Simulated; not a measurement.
Run report: BH₃Cl₂O, molecular dynamics (part 1 of 3)

BH₃Cl₂O, computed with RKS B3LYP-D4/def2-SVP.

It belongs to a series of runs on one base structure; here: dynamics from the highest image of the converged band. Figures and captions count atoms from 1; the log counts them from 0 in places.

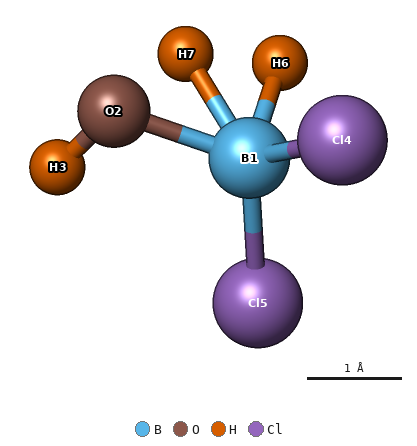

*The input geometry (ball-and-stick view, seen at a tilt; atoms are numbered from 1 in the order of the input).*

The input:
```yaml
crystal:
  periodic: [false, false, false]
  atoms:
    - { symbol: B, position_ang: [0.049509, 0.144739, 0.130639] }
    - { symbol: O, position_ang: [-0.069575, 0.073833, 1.66495] }
    - { symbol: H, position_ang: [-1.002145, 0.168156, 1.92006] }
    - { symbol: Cl, position_ang: [1.257835, -0.989422, -0.539584] }
    - { symbol: Cl, position_ang: [-1.558123, 0.286922, -0.680933] }
    - { symbol: H, position_ang: [0.612253, 1.395706, 0.156009] }
    - { symbol: H, position_ang: [0.377247, 1.138065, 1.134459] }
basis:
  gaussian: { orbitals: def2-SVP }
hamiltonian:
  xc: b3lyp
  dispersion: d4
md:
  timestep: 0.5
  n_steps: 200
  ensemble: nve
  temperature: 300.0
  initial_velocities: maxwell_boltzmann
  seed: 2173
```

Machine: 1 thread of Arm Neoverse V1, 24 GiB of memory available, shared host.

Launched with:
```bash
dft run input.yaml --threads 1 --pin off --max-ram 2048MiB --backend cpu --events-out ev --progress --plain --runs-dir out
```

Log:
```
Engine: dft, aarch64-unknown-linux-gnu
Functional definition: B3LYP
  parameter a0 = 0.2
  parameter ax = 0.72
  parameter ac = 0.81
  exchange = (1 - a0 - ax)*slater_x + ax*b88_x + a0*exact_x
  correlation = (1 - ac)*vwn_rpa_c + ac*lyp_c
818 factors; integrals over basis functions are off by at most 3.6e-4 eV
mean field evaluation 1: about -27806.5121 eV, gradient 4.2e1 eV
mean field evaluation 2: about -27800.3596 eV, gradient 7.1e1 eV
mean field evaluation 4: about -27809.5290 eV, gradient 1.2e0 eV
mean field evaluation 8: about -27809.5686 eV, gradient 3.2e-2 eV
mean field -27809.56855792 eV, -1021.9827945009 hartree, gradient 1.6e-5 eV, S^2 0.000000; 0 other end points of the search recorded, 0 dependent functions left out
the calculation of the forces begins
reference -27809.56875806 eV, -1021.9828018559 hartree; 25, 25 occupied and 54, 54 virtual orbitals, 818 factors
md step     0: t =     0.00 fs  T =   300.0 K  F+E_penalty+E_count = -27809.81745966 eV  E_kin = 0.193890 eV  conserved = -27809.62356967 eV  (26 SCF iters)
these checks for a lower state are left out or cut short: starts, cluster_reference, orbital_swaps, neighbouring_geometries, increment
818 factors; integrals over basis functions are off by at most 3.7e-4 eV
mean field evaluation 16: about -27809.5264 eV, gradient 1.0e0 eV
mean field -27809.56400693 eV, -1021.9826272552 hartree, gradient 2.3e-5 eV, S^2 0.000000; 0 other end points of the search recorded, 0 dependent functions left out
the calculation of the forces begins
reference -27809.56420716 eV, -1021.9826346134 hartree; 25, 25 occupied and 54, 54 virtual orbitals, 818 factors
md step     1: t =     0.50 fs  T =   292.4 K  F+E_penalty+E_count = -27809.81244927 eV  E_kin = 0.188982 eV  conserved = -27809.62346685 eV  (29 SCF iters, 3 dispersion substeps)
[... from here on the SCF iterations and repeated set-up lines of each step are left out, up to the last step ...]
md step     2: t =     1.00 fs  T =   271.7 K  F+E_penalty+E_count = -27809.79881702 eV  E_kin = 0.175589 eV  conserved = -27809.62322827 eV  (29 SCF iters, 3 dispersion substeps)
md step     3: t =     1.50 fs  T =   243.5 K  F+E_penalty+E_count = -27809.78029043 eV  E_kin = 0.157343 eV  conserved = -27809.62294742 eV  (30 SCF iters, 3 dispersion substeps)
md step     4: t =     2.00 fs  T =   214.4 K  F+E_penalty+E_count = -27809.76126197 eV  E_kin = 0.138555 eV  conserved = -27809.62270674 eV  (30 SCF iters, 3 dispersion substeps)
md step     5: t =     2.50 fs  T =   190.2 K  F+E_penalty+E_count = -27809.74549187 eV  E_kin = 0.122928 eV  conserved = -27809.62256412 eV  (30 SCF iters, 3 dispersion substeps)
md step     6: t =     3.00 fs  T =   174.3 K  F+E_penalty+E_count = -27809.73519444 eV  E_kin = 0.112648 eV  conserved = -27809.62254646 eV  (31 SCF iters, 3 dispersion substeps)
md step     7: t =     3.50 fs  T =   167.1 K  F+E_penalty+E_count = -27809.73061815 eV  E_kin = 0.107972 eV  conserved = -27809.62264583 eV  (30 SCF iters, 3 dispersion substeps)
md step     8: t =     4.00 fs  T =   166.2 K  F+E_penalty+E_count = -27809.73020317 eV  E_kin = 0.107389 eV  conserved = -27809.62281410 eV  (30 SCF iters, 3 dispersion substeps)
md step     9: t =     4.50 fs  T =   167.7 K  F+E_penalty+E_count = -27809.73137029 eV  E_kin = 0.108401 eV  conserved = -27809.62296935 eV  (30 SCF iters, 3 dispersion substeps)
md step    10: t =     5.00 fs  T =   168.3 K  F+E_penalty+E_count = -27809.73181259 eV  E_kin = 0.108789 eV  conserved = -27809.62302407 eV  (30 SCF iters, 3 dispersion substeps)
md step    11: t =     5.50 fs  T =   166.9 K  F+E_penalty+E_count = -27809.73080998 eV  E_kin = 0.107870 eV  conserved = -27809.62293954 eV  (30 SCF iters, 3 dispersion substeps)
md step    12: t =     6.00 fs  T =   165.5 K  F+E_penalty+E_count = -27809.72974506 eV  E_kin = 0.106971 eV  conserved = -27809.62277380 eV  (30 SCF iters, 3 dispersion substeps)
md step    13: t =     6.50 fs  T =   167.9 K  F+E_penalty+E_count = -27809.73116163 eV  E_kin = 0.108497 eV  conserved = -27809.62266445 eV  (30 SCF iters, 3 dispersion substeps)
md step    14: t =     7.00 fs  T =   176.3 K  F+E_penalty+E_count = -27809.73669182 eV  E_kin = 0.113965 eV  conserved = -27809.62272697 eV  (31 SCF iters, 3 dispersion substeps)
md step    15: t =     7.50 fs  T =   189.4 K  F+E_penalty+E_count = -27809.74535875 eV  E_kin = 0.122409 eV  conserved = -27809.62294939 eV  (30 SCF iters, 3 dispersion substeps)
md step    16: t =     8.00 fs  T =   202.0 K  F+E_penalty+E_count = -27809.75375979 eV  E_kin = 0.130566 eV  conserved = -27809.62319401 eV  (30 SCF iters, 3 dispersion substeps)
md step    17: t =     8.50 fs  T =   208.6 K  F+E_penalty+E_count = -27809.75810243 eV  E_kin = 0.134797 eV  conserved = -27809.62330519 eV  (26 SCF iters, 3 dispersion substeps)
md step    18: t =     9.00 fs  T =   206.3 K  F+E_penalty+E_count = -27809.75655947 eV  E_kin = 0.133347 eV  conserved = -27809.62321275 eV  (31 SCF iters, 3 dispersion substeps)
md step    19: t =     9.50 fs  T =   197.2 K  F+E_penalty+E_count = -27809.75042558 eV  E_kin = 0.127476 eV  conserved = -27809.62294983 eV  (30 SCF iters, 3 dispersion substeps)
md step    20: t =    10.00 fs  T =   187.4 K  F+E_penalty+E_count = -27809.74370609 eV  E_kin = 0.121099 eV  conserved = -27809.62260749 eV  (31 SCF iters, 3 dispersion substeps)
md step    21: t =    10.50 fs  T =   184.8 K  F+E_penalty+E_count = -27809.74174396 eV  E_kin = 0.119463 eV  conserved = -27809.62228124 eV  (30 SCF iters, 3 dispersion substeps)
md step    22: t =    11.00 fs  T =   197.5 K  F+E_penalty+E_count = -27809.74970587 eV  E_kin = 0.127664 eV  conserved = -27809.62204231 eV  (30 SCF iters, 3 dispersion substeps)
md step    23: t =    11.50 fs  T =   231.3 K  F+E_penalty+E_count = -27809.77142840 eV  E_kin = 0.149497 eV  conserved = -27809.62193098 eV  (30 SCF iters, 3 dispersion substeps)
md step    24: t =    12.00 fs  T =   289.0 K  F+E_penalty+E_count = -27809.80875941 eV  E_kin = 0.186797 eV  conserved = -27809.62196253 eV  (29 SCF iters, 3 dispersion substeps)
md step    25: t =    12.50 fs  T =   370.1 K  F+E_penalty+E_count = -27809.86133253 eV  E_kin = 0.239195 eV  conserved = -27809.62213796 eV  (29 SCF iters, 3 dispersion substeps)
md step    26: t =    13.00 fs  T =   470.6 K  F+E_penalty+E_count = -27809.92662934 eV  E_kin = 0.304168 eV  conserved = -27809.62246103 eV  (30 SCF iters, 3 dispersion substeps)
md step    27: t =    13.50 fs  T =   583.5 K  F+E_penalty+E_count = -27810.00007943 eV  E_kin = 0.377116 eV  conserved = -27809.62296332 eV  (29 SCF iters, 3 dispersion substeps)
md step    28: t =    14.00 fs  T =   698.0 K  F+E_penalty+E_count = -27810.07484124 eV  E_kin = 0.451125 eV  conserved = -27809.62371622 eV  (29 SCF iters, 3 dispersion substeps)
md step    29: t =    14.50 fs  T =   799.0 K  F+E_penalty+E_count = -27810.14115533 eV  E_kin = 0.516402 eV  conserved = -27809.62475360 eV  (29 SCF iters, 3 dispersion substeps)
md step    30: t =    15.00 fs  T =   867.6 K  F+E_penalty+E_count = -27810.18651220 eV  E_kin = 0.560710 eV  conserved = -27809.62580213 eV  (28 SCF iters, 3 dispersion substeps)
md step    31: t =    15.50 fs  T =   888.8 K  F+E_penalty+E_count = -27810.20040397 eV  E_kin = 0.574454 eV  conserved = -27809.62594957 eV  (29 SCF iters, 3 dispersion substeps)
md step    32: t =    16.00 fs  T =   871.6 K  F+E_penalty+E_count = -27810.18735457 eV  E_kin = 0.563296 eV  conserved = -27809.62405866 eV  (29 SCF iters, 3 dispersion substeps)
md step    33: t =    16.50 fs  T =   866.0 K  F+E_penalty+E_count = -27810.18043047 eV  E_kin = 0.559685 eV  conserved = -27809.62074507 eV  (29 SCF iters, 3 dispersion substeps)
md step    34: t =    17.00 fs  T =   942.5 K  F+E_penalty+E_count = -27810.22860561 eV  E_kin = 0.609148 eV  conserved = -27809.61945769 eV  (29 SCF iters, 3 dispersion substeps)
md step    35: t =    17.50 fs  T =  1124.0 K  F+E_penalty+E_count = -27810.34887848 eV  E_kin = 0.726411 eV  conserved = -27809.62246771 eV  (26 SCF iters, 3 dispersion substeps)
md step    36: t =    18.00 fs  T =  1347.1 K  F+E_penalty+E_count = -27810.49769678 eV  E_kin = 0.870639 eV  conserved = -27809.62705819 eV  (29 SCF iters, 3 dispersion substeps)
md step    37: t =    18.50 fs  T =  1514.1 K  F+E_penalty+E_count = -27810.60797285 eV  E_kin = 0.978591 eV  conserved = -27809.62938225 eV  (28 SCF iters, 3 dispersion substeps)
md step    38: t =    19.00 fs  T =  1569.2 K  F+E_penalty+E_count = -27810.64291134 eV  E_kin = 1.014142 eV  conserved = -27809.62876953 eV  (30 SCF iters, 3 dispersion substeps)
md step    39: t =    19.50 fs  T =  1519.3 K  F+E_penalty+E_count = -27810.60861127 eV  E_kin = 0.981916 eV  conserved = -27809.62669552 eV  (29 SCF iters, 3 dispersion substeps)
md step    40: t =    20.00 fs  T =  1408.3 K  F+E_penalty+E_count = -27810.53473925 eV  E_kin = 0.910196 eV  conserved = -27809.62454350 eV  (29 SCF iters, 3 dispersion substeps)
md step    41: t =    20.50 fs  T =  1285.7 K  F+E_penalty+E_count = -27810.45391328 eV  E_kin = 0.830975 eV  conserved = -27809.62293794 eV  (29 SCF iters, 3 dispersion substeps)
md step    42: t =    21.00 fs  T =  1190.4 K  F+E_penalty+E_count = -27810.39134509 eV  E_kin = 0.769357 eV  conserved = -27809.62198819 eV  (30 SCF iters, 3 dispersion substeps)
md step    43: t =    21.50 fs  T =  1146.1 K  F+E_penalty+E_count = -27810.36235240 eV  E_kin = 0.740744 eV  conserved = -27809.62160841 eV  (29 SCF iters, 3 dispersion substeps)
md step    44: t =    22.00 fs  T =  1162.8 K  F+E_penalty+E_count = -27810.37321630 eV  E_kin = 0.751520 eV  conserved = -27809.62169597 eV  (29 SCF iters, 3 dispersion substeps)
md step    45: t =    22.50 fs  T =  1238.4 K  F+E_penalty+E_count = -27810.42258213 eV  E_kin = 0.800376 eV  conserved = -27809.62220603 eV  (29 SCF iters, 3 dispersion substeps)
md step    46: t =    23.00 fs  T =  1360.0 K  F+E_penalty+E_count = -27810.50215326 eV  E_kin = 0.878986 eV  conserved = -27809.62316694 eV  (29 SCF iters, 3 dispersion substeps)
md step    47: t =    23.50 fs  T =  1503.6 K  F+E_penalty+E_count = -27810.59642302 eV  E_kin = 0.971782 eV  conserved = -27809.62464091 eV  (29 SCF iters, 3 dispersion substeps)
md step    48: t =    24.00 fs  T =  1633.3 K  F+E_penalty+E_count = -27810.68217756 eV  E_kin = 1.055610 eV  conserved = -27809.62656736 eV  (29 SCF iters, 3 dispersion substeps)
md step    49: t =    24.50 fs  T =  1704.9 K  F+E_penalty+E_count = -27810.73029468 eV  E_kin = 1.101880 eV  conserved = -27809.62841466 eV  (29 SCF iters, 3 dispersion substeps)
md step    50: t =    25.00 fs  T =  1680.4 K  F+E_penalty+E_count = -27810.71486813 eV  E_kin = 1.086042 eV  conserved = -27809.62882634 eV  (29 SCF iters, 3 dispersion substeps)
md step    51: t =    25.50 fs  T =  1558.6 K  F+E_penalty+E_count = -27810.63356490 eV  E_kin = 1.007352 eV  conserved = -27809.62621292 eV  (29 SCF iters, 3 dispersion substeps)
md step    52: t =    26.00 fs  T =  1403.3 K  F+E_penalty+E_count = -27810.52823392 eV  E_kin = 0.906954 eV  conserved = -27809.62128024 eV  (29 SCF iters, 3 dispersion substeps)
md step    53: t =    26.50 fs  T =  1318.6 K  F+E_penalty+E_count = -27810.47073687 eV  E_kin = 0.852243 eV  conserved = -27809.61849418 eV  (26 SCF iters, 3 dispersion substeps)
md step    54: t =    27.00 fs  T =  1360.5 K  F+E_penalty+E_count = -27810.50028045 eV  E_kin = 0.879261 eV  conserved = -27809.62101975 eV  (29 SCF iters, 3 dispersion substeps)
md step    55: t =    27.50 fs  T =  1478.5 K  F+E_penalty+E_count = -27810.58137778 eV  E_kin = 0.955586 eV  conserved = -27809.62579217 eV  (29 SCF iters, 3 dispersion substeps)
md step    56: t =    28.00 fs  T =  1571.7 K  F+E_penalty+E_count = -27810.64408488 eV  E_kin = 1.015782 eV  conserved = -27809.62830283 eV  (28 SCF iters, 3 dispersion substeps)
md step    57: t =    28.50 fs  T =  1577.5 K  F+E_penalty+E_count = -27810.64732920 eV  E_kin = 1.019557 eV  conserved = -27809.62777249 eV  (28 SCF iters, 3 dispersion substeps)
md step    58: t =    29.00 fs  T =  1498.8 K  F+E_penalty+E_count = -27810.59446988 eV  E_kin = 0.968667 eV  conserved = -27809.62580282 eV  (30 SCF iters, 3 dispersion substeps)
md step    59: t =    29.50 fs  T =  1375.4 K  F+E_penalty+E_count = -27810.51271262 eV  E_kin = 0.888890 eV  conserved = -27809.62382227 eV  (29 SCF iters, 3 dispersion substeps)
md step    60: t =    30.00 fs  T =  1252.1 K  F+E_penalty+E_count = -27810.43166535 eV  E_kin = 0.809247 eV  conserved = -27809.62241865 eV  (30 SCF iters, 3 dispersion substeps)
md step    61: t =    30.50 fs  T =  1162.9 K  F+E_penalty+E_count = -27810.37322706 eV  E_kin = 0.751568 eV  conserved = -27809.62165911 eV  (29 SCF iters, 3 dispersion substeps)
md step    62: t =    31.00 fs  T =  1126.6 K  F+E_penalty+E_count = -27810.34955515 eV  E_kin = 0.728107 eV  conserved = -27809.62144860 eV  (29 SCF iters, 3 dispersion substeps)
md step    63: t =    31.50 fs  T =  1148.5 K  F+E_penalty+E_count = -27810.36398291 eV  E_kin = 0.742261 eV  conserved = -27809.62172200 eV  (29 SCF iters, 3 dispersion substeps)
md step    64: t =    32.00 fs  T =  1221.3 K  F+E_penalty+E_count = -27810.41186046 eV  E_kin = 0.789344 eV  conserved = -27809.62251610 eV  (30 SCF iters, 3 dispersion substeps)
md step    65: t =    32.50 fs  T =  1324.8 K  F+E_penalty+E_count = -27810.48014658 eV  E_kin = 0.856192 eV  conserved = -27809.62395417 eV  (30 SCF iters, 3 dispersion substeps)
md step    66: t =    33.00 fs  T =  1423.5 K  F+E_penalty+E_count = -27810.54611438 eV  E_kin = 0.920033 eV  conserved = -27809.62608158 eV  (29 SCF iters, 3 dispersion substeps)
md step    67: t =    33.50 fs  T =  1469.1 K  F+E_penalty+E_count = -27810.57791986 eV  E_kin = 0.949485 eV  conserved = -27809.62843494 eV  (29 SCF iters, 3 dispersion substeps)
md step    68: t =    34.00 fs  T =  1414.2 K  F+E_penalty+E_count = -27810.54346865 eV  E_kin = 0.914007 eV  conserved = -27809.62946140 eV  (29 SCF iters, 3 dispersion substeps)
md step    69: t =    34.50 fs  T =  1249.6 K  F+E_penalty+E_count = -27810.43457488 eV  E_kin = 0.807641 eV  conserved = -27809.62693409 eV  (30 SCF iters, 3 dispersion substeps)
md step    70: t =    35.00 fs  T =  1044.9 K  F+E_penalty+E_count = -27810.29647006 eV  E_kin = 0.675328 eV  conserved = -27809.62114206 eV  (29 SCF iters, 3 dispersion substeps)
md step    71: t =    35.50 fs  T =   927.1 K  F+E_penalty+E_count = -27810.21680776 eV  E_kin = 0.599186 eV  conserved = -27809.61762160 eV  (25 SCF iters, 3 dispersion substeps)
md step    72: t =    36.00 fs  T =   967.4 K  F+E_penalty+E_count = -27810.24606289 eV  E_kin = 0.625255 eV  conserved = -27809.62080792 eV  (30 SCF iters, 3 dispersion substeps)
md step    73: t =    36.50 fs  T =  1101.5 K  F+E_penalty+E_count = -27810.33860115 eV  E_kin = 0.711901 eV  conserved = -27809.62669995 eV  (29 SCF iters, 3 dispersion substeps)
md step    74: t =    37.00 fs  T =  1201.2 K  F+E_penalty+E_count = -27810.40579722 eV  E_kin = 0.776329 eV  conserved = -27809.62946792 eV  (29 SCF iters, 3 dispersion substeps)
md step    75: t =    37.50 fs  T =  1192.4 K  F+E_penalty+E_count = -27810.39912019 eV  E_kin = 0.770650 eV  conserved = -27809.62847009 eV  (29 SCF iters, 3 dispersion substeps)
md step    76: t =    38.00 fs  T =  1083.4 K  F+E_penalty+E_count = -27810.32615106 eV  E_kin = 0.700221 eV  conserved = -27809.62592957 eV  (29 SCF iters, 3 dispersion substeps)
md step    77: t =    38.50 fs  T =   925.2 K  F+E_penalty+E_count = -27810.22152327 eV  E_kin = 0.597972 eV  conserved = -27809.62355107 eV  (29 SCF iters, 3 dispersion substeps)
md step    78: t =    39.00 fs  T =   771.7 K  F+E_penalty+E_count = -27810.12067333 eV  E_kin = 0.498749 eV  conserved = -27809.62192451 eV  (30 SCF iters, 3 dispersion substeps)
md step    79: t =    39.50 fs  T =   662.2 K  F+E_penalty+E_count = -27810.04903888 eV  E_kin = 0.427976 eV  conserved = -27809.62106247 eV  (30 SCF iters, 3 dispersion substeps)
md step    80: t =    40.00 fs  T =   618.4 K  F+E_penalty+E_count = -27810.02054189 eV  E_kin = 0.399696 eV  conserved = -27809.62084637 eV  (31 SCF iters, 3 dispersion substeps)
md step    81: t =    40.50 fs  T =   646.1 K  F+E_penalty+E_count = -27810.03876864 eV  E_kin = 0.417548 eV  conserved = -27809.62122078 eV  (30 SCF iters, 3 dispersion substeps)
md step    82: t =    41.00 fs  T =   735.6 K  F+E_penalty+E_count = -27810.09767593 eV  E_kin = 0.475444 eV  conserved = -27809.62223239 eV  (29 SCF iters, 3 dispersion substeps)
md step    83: t =    41.50 fs  T =   862.0 K  F+E_penalty+E_count = -27810.18109878 eV  E_kin = 0.557132 eV  conserved = -27809.62396699 eV  (29 SCF iters, 3 dispersion substeps)
md step    84: t =    42.00 fs  T =   983.7 K  F+E_penalty+E_count = -27810.26212942 eV  E_kin = 0.635797 eV  conserved = -27809.62633288 eV  (29 SCF iters, 3 dispersion substeps)
md step    85: t =    42.50 fs  T =  1047.8 K  F+E_penalty+E_count = -27810.30582075 eV  E_kin = 0.677189 eV  conserved = -27809.62863167 eV  (29 SCF iters, 3 dispersion substeps)
md step    86: t =    43.00 fs  T =  1009.2 K  F+E_penalty+E_count = -27810.28141182 eV  E_kin = 0.652273 eV  conserved = -27809.62913885 eV  (29 SCF iters, 3 dispersion substeps)
md step    87: t =    43.50 fs  T =   869.7 K  F+E_penalty+E_count = -27810.18809111 eV  E_kin = 0.562074 eV  conserved = -27809.62601691 eV  (29 SCF iters, 3 dispersion substeps)
md step    88: t =    44.00 fs  T =   708.3 K  F+E_penalty+E_count = -27810.07823244 eV  E_kin = 0.457751 eV  conserved = -27809.62048189 eV  (29 SCF iters, 3 dispersion substeps)
md step    89: t =    44.50 fs  T =   644.3 K  F+E_penalty+E_count = -27810.03441770 eV  E_kin = 0.416409 eV  conserved = -27809.61800916 eV  (26 SCF iters, 3 dispersion substeps)
md step    90: t =    45.00 fs  T =   728.5 K  F+E_penalty+E_count = -27810.09234413 eV  E_kin = 0.470855 eV  conserved = -27809.62148883 eV  (29 SCF iters, 3 dispersion substeps)
md step    91: t =    45.50 fs  T =   890.6 K  F+E_penalty+E_count = -27810.20221134 eV  E_kin = 0.575596 eV  conserved = -27809.62661563 eV  (29 SCF iters, 3 dispersion substeps)
md step    92: t =    46.00 fs  T =  1017.2 K  F+E_penalty+E_count = -27810.28615028 eV  E_kin = 0.657394 eV  conserved = -27809.62875645 eV  (29 SCF iters, 3 dispersion substeps)
md step    93: t =    46.50 fs  T =  1048.7 K  F+E_penalty+E_count = -27810.30553937 eV  E_kin = 0.677756 eV  conserved = -27809.62778360 eV  (29 SCF iters, 3 dispersion substeps)
md step    94: t =    47.00 fs  T =   995.0 K  F+E_penalty+E_count = -27810.26868876 eV  E_kin = 0.643080 eV  conserved = -27809.62560903 eV  (30 SCF iters, 3 dispersion substeps)
md step    95: t =    47.50 fs  T =   900.1 K  F+E_penalty+E_count = -27810.20533775 eV  E_kin = 0.581743 eV  conserved = -27809.62359445 eV  (29 SCF iters, 3 dispersion substeps)
md step    96: t =    48.00 fs  T =   809.7 K  F+E_penalty+E_count = -27810.14550271 eV  E_kin = 0.523303 eV  conserved = -27809.62220005 eV  (29 SCF iters, 3 dispersion substeps)
md step    97: t =    48.50 fs  T =   757.5 K  F+E_penalty+E_count = -27810.11097265 eV  E_kin = 0.489541 eV  conserved = -27809.62143126 eV  (30 SCF iters, 3 dispersion substeps)
md step    98: t =    49.00 fs  T =   762.7 K  F+E_penalty+E_count = -27810.11414186 eV  E_kin = 0.492950 eV  conserved = -27809.62119154 eV  (30 SCF iters, 3 dispersion substeps)
md step    99: t =    49.50 fs  T =   831.7 K  F+E_penalty+E_count = -27810.15895704 eV  E_kin = 0.537521 eV  conserved = -27809.62143590 eV  (30 SCF iters, 3 dispersion substeps)
md step   100: t =    50.00 fs  T =   958.1 K  F+E_penalty+E_count = -27810.24144175 eV  E_kin = 0.619231 eV  conserved = -27809.62221075 eV  (29 SCF iters, 3 dispersion substeps)
md step   101: t =    50.50 fs  T =  1122.5 K  F+E_penalty+E_count = -27810.34909673 eV  E_kin = 0.725479 eV  conserved = -27809.62361813 eV  (29 SCF iters, 3 dispersion substeps)
```

The B3LYP-D4/def2-SVP dynamics run behind this (7 atoms in its input) needed 9.5 min of wall time on one thread of Arm Neoverse V1. The machine was shared, so the time is rough. The program was a development build.
